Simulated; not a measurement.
GaAs wire along [111], 38 atoms a period, H-terminated: electronic bands.

Computed with an electronic-structure code: DFT PBE, plane waves, PAW; bands of a perfect wire; PAW set soft_1. Settings: cutoff 420 eV, 1×1×9 k-mesh, Fermi-Dirac occupations, smearing width 0.05 eV, PAW set soft 1. The program's warnings: k point list ram cut, slots ram shed and xc potential rough in thin density.

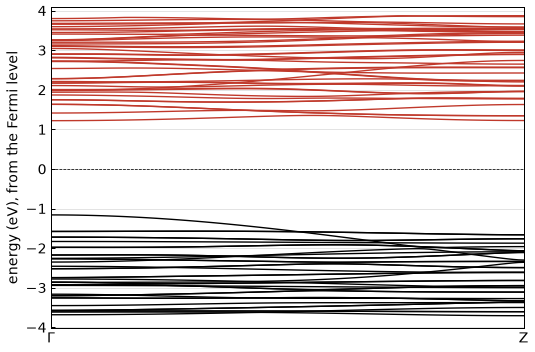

Electronic bands along the path; lines of filled and empty bands in two colours.

Q: What are the main numbers here, and why do they look so?

The 562 valence electrons fill 281 bands exactly, which allows a gap. The path shows a direct gap of 2.38 eV (valence top at Γ, conduction bottom at Γ).

Run time: 1.7 h on 4 threads of Arm Neoverse V1, shared host (SCF, bands and DOS, PBE, Ga19As19H30, 68 atoms, k-mesh 1×1×9, cutoff 420 eV).

[Hosts, paths, dates, database ids (printed as entryN), source tags and the programs' standing remarks are cut or masked in the printed files.]
